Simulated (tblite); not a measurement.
## Run report: C$_{4}$H$_{7}$NO$_{3}$Si, geometry relaxation

C$_{4}$H$_{7}$NO$_{3}$Si, computed with GFN2-xTB geometry optimisation, gas phase (tblite 0.8.0).

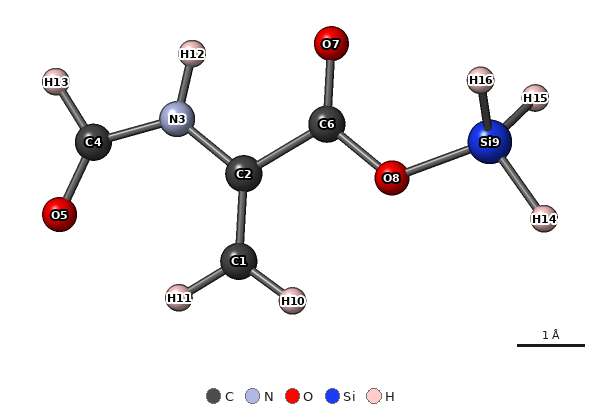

Figure 1. The structure as given in the input (ball-and-stick view, seen at a tilt; atoms are numbered from 1 in the order of the input). Bond lengths as drawn: C–C 1.33 to 1.51 Å, C–H 1.07 to 1.12 Å, C–N 1.38 Å, C–O 1.21 to 1.35 Å, H–N 1.02 Å, H–Si 1.49 Å and O–Si 1.65 Å.

## The input
```
{"job": {"xc": "GFN2-xTB", "basis": "xTB", "kind": "relax"}, "charge": 0, "multiplicity": 1}
C     -0.576600    -0.305600    -1.461700
C     -0.695600    -0.114800    -0.146300
N     -1.871600    -0.150400     0.573300
C     -3.158000    -0.348100     0.101700
O     -3.530600    -0.567200    -1.027000
C      0.518600     0.140400     0.717400
O      0.410900     0.310000     1.926800
O      1.672500     0.166800     0.009500
Si     3.151900     0.423800     0.693800
H      0.363800    -0.274800    -1.973600
H     -1.449400    -0.492800    -2.094100
H     -1.777900     0.009300     1.572700
H     -3.886000    -0.311600     0.952700
H      4.183500     0.383400    -0.375000
H      3.185100     1.777700     1.325400
H      3.451800    -0.637100     1.690400
```

The first line tells a small driver script what to run in tblite; the rest is the geometry in Å.

Run on 1 CPU thread, shared host.

Launched with:
```bash
OMP_NUM_THREADS=1 python <driver script> task.json out
```

## What the program printed
```
step      E/eV     max force
  0    -789.76619    1.823
  1    -789.86320    1.442
  2    -789.89380    0.556
  3    -789.91242    0.401
  4    -789.92360    0.356
  5    -789.93348    0.317
  6    -789.94804    0.549
  7    -789.96159    0.490
  8    -789.97181    0.228
  9    -789.97793    0.193
 10    -789.98238    0.162
 11    -789.98571    0.138
 12    -789.98797    0.121
 13    -789.98950    0.097
 14    -789.99046    0.080
 15    -789.99091    0.037
 16    -789.99114    0.037
 17    -789.99132    0.035
 18    -789.99146    0.034
 19    -789.99158    0.033
 20    -789.99168    0.029
 21    -789.99178    0.026
 22    -789.99185    0.027
 23    -789.99190    0.018
 24    -789.99195    0.018
 25    -789.99201    0.030
 26    -789.99211    0.035
 27    -789.99221    0.026
 28    -789.99230    0.025
 29    -789.99236    0.024
 30    -789.99243    0.026
 31    -789.99250    0.027
 32    -789.99257    0.020
 33    -789.99263    0.022
 34    -789.99268    0.019
 35    -789.99273    0.022
 36    -789.99280    0.025
 37    -789.99289    0.029
 38    -789.99298    0.030
 39    -789.99307    0.030
 40    -789.99314    0.030
 41    -789.99319    0.021
 42    -789.99324    0.019
 43    -789.99331    0.025
 44    -789.99340    0.027
 45    -789.99348    0.022
 46    -789.99353    0.015
 47    -789.99356    0.015
 48    -789.99358    0.019
 49    -789.99360    0.013
 50    -789.99361    0.005
 51    -789.99361    0.005
 52    -789.99362    0.005
 53    -789.99362    0.003
 54    -789.99362    0.002
```

## Trajectory as extended XYZ (Å, eV, eV/Å), 7 of the 12 frames kept, from step=0 to step=54
```
16
Properties=species:S:1:pos:R:3:forces:R:3 step=0 energy=-789.76619
C    -0.5766   -0.3056   -1.4617   -0.7010  -0.1160  -0.5630
C    -0.6956   -0.1148   -0.1463    0.9640  -0.0070  -0.0660
N    -1.8716   -0.1504    0.5733   -1.4260  -0.0920  -0.1070
C    -3.1580   -0.3481    0.1017    0.1430  -0.1320   0.1140
O    -3.5306   -0.5672   -1.0270    0.6120   0.2270   0.6400
C     0.5186    0.1404    0.7174   -0.0770   0.1270   0.3500
O     0.4109    0.3100    1.9268    0.5490  -0.2230  -1.7240
O     1.6725    0.1668    0.0095   -1.1190  -0.0250   0.9180
Si    3.1519    0.4238    0.6938    1.0850   0.3500   0.6540
H     0.3638   -0.2748   -1.9736    0.1820   0.0440   0.1520
H    -1.4494   -0.4928   -2.0941    0.3530   0.0900   0.4320
H    -1.7779    0.0093    1.5727    0.1880   0.0090  -0.1370
H    -3.8860   -0.3116    0.9527    0.3260   0.0450  -0.2470
H     4.1835    0.3834   -0.3750   -0.6930  -0.0700   0.1300
H     3.1851    1.7777    1.3254   -0.1470  -0.5370  -0.2320
H     3.4518   -0.6371    1.6904   -0.2390   0.3100  -0.3140
16
Properties=species:S:1:pos:R:3:forces:R:3 step=9 energy=-789.97793
C    -0.5932   -0.3083   -1.4922    0.0630   0.0180   0.1820
C    -0.6741   -0.1245   -0.1715   -0.1570  -0.0190  -0.0910
N    -1.8574   -0.1422    0.5754    0.0380  -0.0070   0.0460
C    -3.1200   -0.3498    0.1208    0.1080   0.0340   0.0340
O    -3.4411   -0.5522   -1.0203   -0.0580  -0.0100   0.0230
C     0.5246    0.1346    0.6806   -0.1510   0.0240   0.0960
O     0.4169    0.3032    1.8756    0.1170  -0.0070  -0.0580
O     1.6743    0.1684    0.0408    0.0160   0.0040   0.0530
Si    3.1621    0.4413    0.7603   -0.1040  -0.0210  -0.0410
H     0.3814   -0.2673   -1.9441   -0.0750  -0.0350  -0.1710
H    -1.4744   -0.4954   -2.0823    0.1610   0.0240  -0.0170
H    -1.7061    0.0185    1.5658    0.0540   0.0080   0.0020
H    -3.8547   -0.3071    0.9517    0.0960  -0.0060  -0.0810
H     3.9939    0.3513   -0.4327   -0.0650  -0.0040  -0.0080
H     3.1475    1.7795    1.3482   -0.0110  -0.1100   0.0280
H     3.4128   -0.6410    1.7099   -0.0320   0.1070   0.0040
16
Properties=species:S:1:pos:R:3:forces:R:3 step=19 energy=-789.99158
C    -0.5814   -0.3078   -1.4921   -0.0010  -0.0030   0.0020
C    -0.6723   -0.1233   -0.1736    0.0040   0.0010   0.0020
N    -1.8463   -0.1420    0.5795   -0.0060   0.0000   0.0070
C    -3.1066   -0.3470    0.1268   -0.0080   0.0000  -0.0130
O    -3.4313   -0.5502   -1.0132   -0.0320  -0.0060  -0.0050
C     0.5184    0.1361    0.6845    0.0140   0.0040  -0.0200
O     0.4261    0.3040    1.8796   -0.0070  -0.0060  -0.0170
O     1.6625    0.1670    0.0373    0.0200   0.0010   0.0050
Si    3.1429    0.4374    0.7554   -0.0030  -0.0030   0.0010
H     0.3788   -0.2725   -1.9739    0.0030   0.0020   0.0070
H    -1.4542   -0.4937   -2.0907    0.0060   0.0010  -0.0050
H    -1.6832    0.0221    1.5675    0.0140   0.0040   0.0150
H    -3.8386   -0.3051    0.9550    0.0150   0.0020   0.0110
H     3.9483    0.3442   -0.4533   -0.0010   0.0010   0.0060
H     3.1338    1.7596    1.3697   -0.0080  -0.0080   0.0040
H     3.3955   -0.6198    1.7274   -0.0100   0.0090  -0.0010
16
Properties=species:S:1:pos:R:3:forces:R:3 step=29 energy=-789.99236
C    -0.5804   -0.3092   -1.4988    0.0050   0.0040  -0.0060
C    -0.6723   -0.1234   -0.1810    0.0060  -0.0040  -0.0010
N    -1.8439   -0.1416    0.5746    0.0020   0.0010   0.0120
C    -3.1089   -0.3465    0.1334   -0.0020   0.0070   0.0030
O    -3.4486   -0.5506   -1.0018    0.0060  -0.0020  -0.0010
C     0.5208    0.1351    0.6744    0.0040   0.0000  -0.0070
O     0.4304    0.3024    1.8698   -0.0170  -0.0020  -0.0040
O     1.6653    0.1654    0.0286    0.0010   0.0000  -0.0080
Si    3.1389    0.4376    0.7595    0.0120   0.0030   0.0050
H     0.3830   -0.2723   -1.9734    0.0040  -0.0040  -0.0230
H    -1.4495   -0.4946   -2.1026   -0.0050  -0.0010   0.0040
H    -1.6734    0.0225    1.5615    0.0020   0.0040   0.0220
H    -3.8284   -0.3017    0.9723   -0.0060  -0.0030   0.0010
H     3.9506    0.3457   -0.4449    0.0050   0.0030   0.0100
H     3.1237    1.7572    1.3789   -0.0090  -0.0020  -0.0050
H     3.3850   -0.6170    1.7354   -0.0080  -0.0040  -0.0020
16
Properties=species:S:1:pos:R:3:forces:R:3 step=34 energy=-789.99268
C    -0.5799   -0.3092   -1.5043   -0.0110  -0.0060   0.0040
C    -0.6720   -0.1248   -0.1860    0.0000   0.0040   0.0000
N    -1.8413   -0.1410    0.5752    0.0050  -0.0010  -0.0050
C    -3.1086   -0.3449    0.1394    0.0090  -0.0060  -0.0030
O    -3.4521   -0.5504   -0.9945    0.0060   0.0030   0.0000
C     0.5219    0.1339    0.6676    0.0000   0.0020   0.0010
O     0.4295    0.3013    1.8632    0.0100   0.0000  -0.0010
O     1.6669    0.1650    0.0230    0.0060   0.0020   0.0150
Si    3.1368    0.4381    0.7641   -0.0110  -0.0050  -0.0060
H     0.3835   -0.2738   -1.9810   -0.0190   0.0000   0.0030
H    -1.4490   -0.4954   -2.1080   -0.0080   0.0020   0.0060
H    -1.6671    0.0237    1.5621    0.0090   0.0000  -0.0130
H    -3.8256   -0.3006    0.9809    0.0070   0.0030  -0.0050
H     3.9557    0.3479   -0.4346    0.0150   0.0010  -0.0050
H     3.1158    1.7584    1.3810   -0.0090   0.0010   0.0050
H     3.3778   -0.6194    1.7379   -0.0090   0.0000   0.0040
16
Properties=species:S:1:pos:R:3:forces:R:3 step=44 energy=-789.99340
C    -0.5891   -0.3113   -1.5149   -0.0010  -0.0090   0.0070
C    -0.6681   -0.1260   -0.1960    0.0030   0.0050   0.0000
N    -1.8312   -0.1400    0.5735    0.0010   0.0030   0.0000
C    -3.1014   -0.3426    0.1476    0.0040  -0.0150   0.0020
O    -3.4539   -0.5499   -0.9833    0.0020   0.0060   0.0040
C     0.5289    0.1320    0.6529    0.0030   0.0040  -0.0160
O     0.4392    0.3000    1.8491    0.0180  -0.0030  -0.0180
O     1.6728    0.1633    0.0071    0.0140   0.0010   0.0190
Si    3.1315    0.4387    0.7730   -0.0260  -0.0080  -0.0010
H     0.3695   -0.2786   -2.0009   -0.0150   0.0000  -0.0030
H    -1.4662   -0.4969   -2.1079    0.0120   0.0060   0.0060
H    -1.6457    0.0267    1.5581   -0.0120  -0.0020  -0.0010
H    -3.8104   -0.2968    0.9952   -0.0130   0.0040  -0.0010
H     3.9768    0.3549   -0.4072    0.0070  -0.0010  -0.0130
H     3.0886    1.7570    1.3915    0.0010   0.0110   0.0090
H     3.3512   -0.6215    1.7483    0.0020  -0.0030   0.0070
16
Properties=species:S:1:pos:R:3:forces:R:3 step=54 energy=-789.99362
C    -0.5929   -0.3129   -1.5173    0.0000   0.0000   0.0000
C    -0.6665   -0.1255   -0.1984   -0.0010  -0.0010   0.0000
N    -1.8283   -0.1394    0.5737    0.0000   0.0010   0.0010
C    -3.0993   -0.3427    0.1501    0.0000  -0.0020   0.0000
O    -3.4538   -0.5497   -0.9802    0.0010   0.0010  -0.0010
C     0.5337    0.1318    0.6454   -0.0010   0.0010  -0.0010
O     0.4491    0.2999    1.8420    0.0000   0.0000  -0.0010
O     1.6770    0.1622   -0.0011   -0.0010   0.0000   0.0000
Si    3.1291    0.4389    0.7771   -0.0010  -0.0010  -0.0010
H     0.3622   -0.2805   -2.0093    0.0000   0.0000   0.0010
H    -1.4728   -0.4971   -2.1060    0.0000   0.0000   0.0000
H    -1.6431    0.0270    1.5582    0.0010   0.0000   0.0010
H    -3.8082   -0.2957    0.9979    0.0000   0.0010   0.0000
H     3.9825    0.3570   -0.3982    0.0010   0.0000  -0.0010
H     3.0805    1.7568    1.3977    0.0000   0.0000   0.0010
H     3.3431   -0.6213    1.7540    0.0000   0.0000   0.0010
```

## Summary

```json
{"quantity": "outcome", "value": "converged"}
{"quantity": "total energy", "value": "−789.9936 eV"}
{"quantity": "peak memory", "value": "0.18 GiB"}
```

Cost: the GFN2-xTB geometry optimisation behind this (16 atoms in its input) took 0.35 s (wall time) on one thread of Intel Xeon Platinum 8581C. The machine was shared, so the time is rough.
